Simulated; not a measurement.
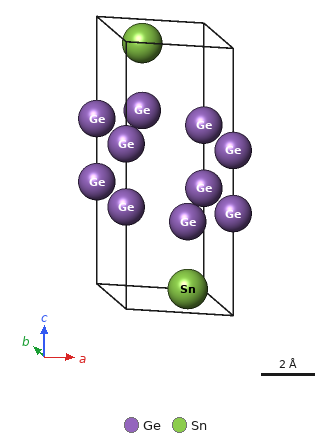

**Figure 1.** The structure as given in the input (spheres-only view of the cell of the calculation, seen slightly off an axis). An atom can appear more than once, as a periodic image.

Single-point calculation of SnGe2

- system: SnGe2 (6 atoms in the cell)
- method: DFT, PBE, plane waves, PAW, no spin polarisation

The structure was built on a prototype by a generator. The geometry comes from this level: PBE. It belongs to a series of runs on one base structure; here: volume -6%. Figures and captions count atoms from 1; the log counts them from 0 in places.

The input
```yaml
crystal:
  lattice:
    - [4.1916898916, 0.0, 0.0]
    - [-2.0958449458, 3.6301099309, 0.0]
    - [0.0, 0.0, 10.4244652116]
  atoms:
    - { symbol: Ge, position: [0.3333333333, 0.6666666667, 0.6880440232] }
    - { symbol: Ge, position: [0.0, 0.0, 0.3818942478] }
    - { symbol: Sn, position: [0.6666666667, 0.3333333333, 0.0598177704] }
    - { symbol: Ge, position: [0.0, 0.0, 0.6181057522] }
    - { symbol: Ge, position: [0.6666666667, 0.3333333333, 0.3119559768] }
    - { symbol: Sn, position: [0.3333333333, 0.6666666667, 0.9401822296] }
kpoints:
  mp_grid: { grid: [6, 6, 2] }
hamiltonian:
  xc: pbe
scf:
  occupations: { method: fermi_dirac, width: 0.02 }
  n_extra_bands: 5
output:
  forces: true
  stress: true
  eigenvalues: true
```

Command:
```bash
dft run input.yaml --threads 2 --pin off --max-ram 3686MiB --backend cpu --events-out ev --progress --plain --runs-dir out
```

What the program printed
```
scf.n_extra_bands = 5 over 42 filled bands (N_el = 84.0): the run solves 47 bands
Engine: dft, aarch64-unknown-linux-gnu
Pseudopotentials: kind: paw
Pseudopotential: Ge, paw, valence charge 14, recommended cutoff 420 eV (normal), Ge.paw
Pseudopotential: Sn, paw, valence charge 14, recommended cutoff 420 eV (normal), Sn.paw
Functional definition: PBE
  parameter kappa = 0.804
  parameter beta = 0.06672455060314922
  exchange = pbe_x(kappa = kappa, mu = beta*pi^2/3)
  correlation = pbe_c(beta = beta)
Crystal: 6 atoms, lattice volume = 158.622 Å³
Basis set: ecut = 420 eV, 3065 PW (Γ), exchange–correlation on 60×60×144 points (8 copies of the dense FFT grid, shifted against one another)
Bands: 47, of which v1, the nominal top of the filled ones, is band 42 counted from 1 (41 counted from 0)
Symmetry: 12 space group operations
Space group: P-3m1 (ITA 164), of the structure as read, at distance tolerance 5.4e-5 Å
k-points: 14 of 72
Non-local potential: Ge, projectors of the file, l = 0: 2, l = 1: 2, l = 2: 3, l = 3: 1
Non-local potential: Sn, projectors of the file, l = 0: 2, l = 1: 2, l = 2: 2, l = 3: 2
PAW form: soft (Blöchl's): semilocal exchange-correlation on the pseudo side does not see the compensation charge
PAW one-centre angular grid: Ge, 590 points (default); XC on 64 Gauss nodes
PAW one-centre angular grid: Sn, 590 points (default); XC on 64 Gauss nodes
Initial density: superposition of atomic densities (neutral atoms: chi_scale 0, normalization atom), corrected by the library's trained network
Initial wavefunctions: pseudopotential atomic-orbital guess
Functional: x = pbe(κ = 0.804, μ = 0.2195149727645171), c = pbe(β = 0.06672455060314922)
SCF iter   1: F=—  HF=-29227.709189 eV  |F-HF|=—  |Δ(HF+E_count)|=         —  Δρ=2.18e-3  dr2=4.84e-2  ethr=1.77e-3  ⟨swp⟩=6.4  Hψ=2586  notcnv=0
preconditioner: auto → LDOS  [metal: Δε(μ)=0.036 eV  Ē_g=20.399 eV  σ=0.020 eV  W_gap=0.42  n_scr=38 (ndim 8)  ℏωp=27.0 eV  f_vac=0.072  D(μ)=2.22/eV (n_scr^D=4)  β→1.0]
SCF iter   2: F=—  HF=-29227.703125 eV  |F-HF|=—  |Δ(HF+E_count)|=   6.06e-3  Δρ=1.49e-3  dr2=5.96e-3  ethr=5.76e-5  ⟨swp⟩=3.0  Hψ=1472  notcnv=0  defer=11
SCF iter   3: F=—  HF=-29227.701522 eV  |F-HF|=—  |Δ(HF+E_count)|=   1.60e-3  Δρ=8.37e-4  dr2=3.96e-3  ethr=7.10e-6  ⟨swp⟩=2.8  Hψ=1311  notcnv=0  defer=11
SCF iter   4: F=—  HF=-29227.700425 eV  |F-HF|=—  |Δ(HF+E_count)|=   1.10e-3  Δρ=2.76e-4  dr2=2.71e-4  ethr=4.71e-6  ⟨swp⟩=2.0  Hψ=1290  notcnv=0  defer=11
SCF iter   5: F=—  HF=-29227.700352 eV  |F-HF|=—  |Δ(HF+E_count)|=   7.35e-5  Δρ=8.21e-5  dr2=5.13e-5  ethr=3.22e-7  ⟨swp⟩=2.0  Hψ=1235  notcnv=0  defer=11
SCF iter   6: F=—  HF=-29227.700268 eV  |F-HF|=—  |Δ(HF+E_count)|=   8.41e-5  Δρ=3.56e-5  dr2=1.70e-6  ethr=6.11e-8  ⟨swp⟩=2.0  Hψ=753  notcnv=0  defer=11
SCF iter   7: F=—  HF=-29227.700268 eV  |F-HF|=—  |Δ(HF+E_count)|=   2.45e-7  Δρ=1.03e-5  dr2=1.00e-7  ethr=2.02e-9  ⟨swp⟩=2.0  Hψ=1236  notcnv=0  defer=11
SCF iter   8: F=-29227.700268 eV  HF=-29227.700268 eV  |F-HF|=1.38e-8  |Δ(HF+E_count)|=   8.17e-8  Δρ=3.74e-6  dr2=1.36e-8  ethr=1.19e-10  ⟨swp⟩=9.0  Hψ=2544  notcnv=0
SCF 1 converged in 8 iterations: F = -29227.700268 eV  dr2 = 1.36e-8
  greatest PAW one-centre occupation: 0.998 electrons in one spin orbital (limit 2), on the Ge atom at site 4 (counted from 0), in its partial waves of l = 2
SCF converged after 8 iterations
Free energy (F): -29227.700268 eV
Harris-Foulkes:  -29227.700268 eV  (|F-HF|=1.38e-8)
Internal energy: -29227.697753 eV  (E = F + TS)
E sigma→0 (E₀):  -29227.699011 eV
Entropy (-TS):   -0.002515 eV (-0.419 meV/atom)
Fermi energy:    8.339524 eV
--- Per-component energies (eV) ---
  E_band       = -848.880599
  E_kinetic    = 820.372992
  E_local      = -12420.372247  (includes V_loc(G=0)·N_el)
  E_nonlocal   = 1607.478735
  E_hartree    = 5778.108223
  E_xc         = -1066.292231
  E_vxc        = -449.330357  (∫ρ·V_xc dr)
  E_paw        = -16353.045895  (= ΣΔE_a)
  E_vpaw       = -1963.247032  (= ΣTr[D̂ρ^β])
  E_aug_tail   = 0.001257  (compensation charges beyond the density's cutoff)
  E_ewald      = -7593.948587
  E_smearing   = -0.002515  (= −TS)
  E_closure    = 0.000000  (closes the sum)
  Σ components = -29227.700268   (vs F -29227.700268, Δ=0.00e0)
--- Forces (eV/Å), atoms counted from 1 ---
  atom   1  Ge     0.00000000    -0.00000000    -0.05810640
  atom   2  Ge    -0.00000000    -0.00000000    -0.08039475
  atom   3  Sn    -0.00000000    -0.00000000     0.16837452
  atom   4  Ge    -0.00000000    -0.00000000     0.08039475
  atom   5  Ge     0.00000000     0.00000000     0.05810640
  atom   6  Sn     0.00000000     0.00000000    -0.16837452
  max |Σ_I F_I| component: 1.62e-17 eV/Å
--- Stress (GPa, compression-positive) ---
        3.461340       0.000000       0.000000
       -0.000000       3.461340       0.000000
        0.000000       0.000000       3.649412
  P = ⅓ Tr σ = 3.5240 GPa (35.240 kbar)
--- Band table (eV; the first three rows and the last of 14) ---
  k-point 0: bands = ["-16.5916", "-16.5916", "-16.5890", "-16.5864", "-16.5864", "-16.5493", "-16.5493", "-16.5286", "-16.5286", "-16.5213", "-16.5107", "-16.4230", "-16.4230", "-16.4072", "-16.4072", "-16.3955", "-16.3955", "-16.3628", "-16.3628", "-16.3591", "-13.4288", "-13.4288", "-13.2393", "-13.2393", "-13.1900", "-13.0171", "-12.9018", "-12.9018", "-12.7905", "-12.7905", "-3.8372", "-2.7337", "-2.0924", "2.2559", "2.6466", "6.7682", "6.7682", "7.1880", "7.3447", "7.3447", "7.5839", "8.2753", "8.9276", "8.9276", "9.8267", "10.6354", "10.6354"]
  k-point 1: bands = ["-16.5916", "-16.5916", "-16.5890", "-16.5864", "-16.5864", "-16.5493", "-16.5493", "-16.5286", "-16.5286", "-16.5212", "-16.5109", "-16.4230", "-16.4230", "-16.4072", "-16.4072", "-16.3955", "-16.3955", "-16.3628", "-16.3628", "-16.3591", "-13.4288", "-13.4288", "-13.2393", "-13.2393", "-13.1900", "-13.0171", "-12.9018", "-12.9018", "-12.7905", "-12.7905", "-3.7545", "-3.0816", "-1.6294", "1.0897", "4.9424", "5.1445", "6.7316", "6.7316", "7.4536", "7.4536", "7.7832", "8.1532", "8.7195", "8.7195", "10.8110", "11.1691", "11.1691"]
  k-point 2: bands = ["-16.6089", "-16.6003", "-16.5929", "-16.5915", "-16.5830", "-16.5397", "-16.5375", "-16.5294", "-16.5177", "-16.5143", "-16.5006", "-16.4410", "-16.4379", "-16.4152", "-16.4088", "-16.3936", "-16.3841", "-16.3665", "-16.3589", "-16.3432", "-13.4268", "-13.4054", "-13.2365", "-13.2125", "-13.1716", "-13.0316", "-12.9249", "-12.9109", "-12.8167", "-12.7884", "-3.5703", "-2.4720", "-1.8005", "2.0413", "2.5973", "4.9378", "5.2919", "6.2389", "6.6221", "7.0397", "7.6669", "8.2351", "9.0496", "9.2748", "10.3439", "10.9121", "11.2109"]
  k-point 13: bands = ["-16.6293", "-16.6293", "-16.6240", "-16.5779", "-16.5779", "-16.5388", "-16.5043", "-16.5043", "-16.4869", "-16.4866", "-16.4751", "-16.4751", "-16.4571", "-16.4492", "-16.4492", "-16.3938", "-16.3938", "-16.3385", "-16.3385", "-16.3208", "-13.4241", "-13.2325", "-13.2325", "-13.1224", "-13.0996", "-13.0996", "-13.0192", "-12.9514", "-12.9514", "-12.7839", "-1.4952", "-0.8764", "-0.8764", "0.5437", "1.3101", "1.3101", "4.3285", "4.3285", "4.9336", "5.5820", "5.6568", "5.6568", "10.7780", "10.7780", "11.1572", "11.1749", "11.6989"]
```

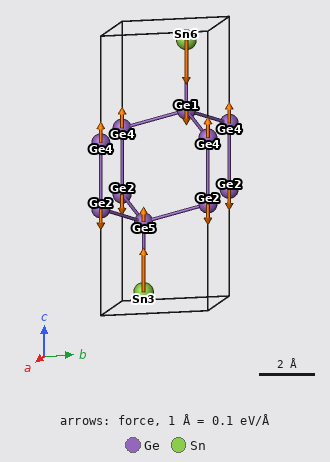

**Figure 2.** Forces on the atoms as orange arrows (ball-and-stick view of the cell of the calculation, seen slightly off an axis; atoms are numbered from 1 in the order of the input). The largest act on Sn3, Sn6 (0.17 eV/Å); Ge2, Ge4 (0.08 eV/Å); Ge1, Ge5 (0.06 eV/Å). The geometry is not a stationary point of this energy.

Results in brief

```csv
quantity,value
outcome,converged
space group (tolerance 0.01 Å),P-3m1 (164)
electrons treated,84
free energy,−29227.7003 eV
Fermi energy,8.340 eV
band gap,none (metallic)
pressure,3.52 GPa
largest force (length of the vector),0.168 eV/Å
hardware,"2 threads of Arm Neoverse V1, 24 GiB of memory available, shared host"
wall time,4 s (CPU time 7.8 s)
peak memory,0.46 GiB
```
